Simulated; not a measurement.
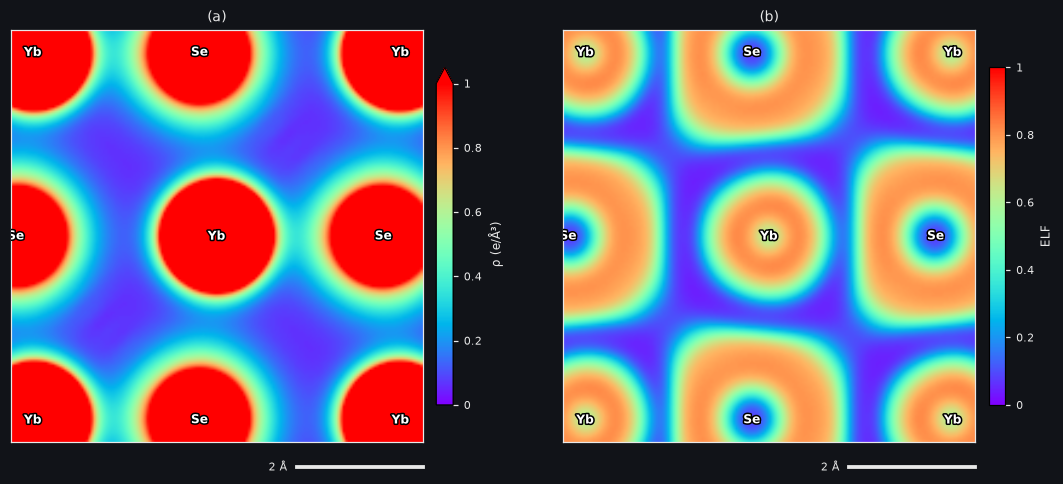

Figure 1: YbSe. (a) valence pseudo-density; (b) electron localisation function on the (11̄0) plane of the conventional cell.

Space group I4mm; a generated structure, not necessarily the stable one; built by placing these elements on a known structure type; changed on purpose from its base cell (mode 5 frozen in at -0.189 Å, equal normal strain along x and y +0.0000); not relaxed (largest force 1.3 eV/Å); computed without spin polarisation; no Hubbard U on the f states and no spin–orbit coupling.

Method: DFT PBE, scalar-relativistic, plane waves, PAW.

The density is the valence pseudo-density of a PAW calculation; it isn't the true density close to the nuclei.

### Read the bonding off the picture.

The plane passes through Yb and Se nuclei.
Yb–Se (2.65 Å): ρ at the midpoint is about 0.37 e/Å³; the ELF is about 0.30 at the midpoint (no localised pair shows between them).
Yb–Se (2.94 Å): ρ at the midpoint is about 0.22 e/Å³; the ELF is about 0.25 at the midpoint and 0.10 at its lowest between the atoms: no shared electron pair shows on this line.
Between the atoms the lowest density in this plane is 0.06 e/Å³.
The features right at Yb lie inside the PAW spheres, where the map follows smoothed inner orbitals and isn't to be read closely.

### Metal or insulator at this level of theory?

It is metallic or semimetallic at this level of theory: no gap opens; semilocal functionals without U, or without the true magnetic order, often close the gap of such compounds.

Timing: the PBE single point behind this (2 atoms in its input) took 20 s (wall time) on 2 threads of Arm Neoverse V2, with a peak memory of 0.57 GiB. The command was `dft run input.yaml --threads 2 --pin off --max-ram 5120MiB --backend cpu --events-out ev --progress --plain --runs-dir out`. The host was shared with other jobs. The program was a development build.
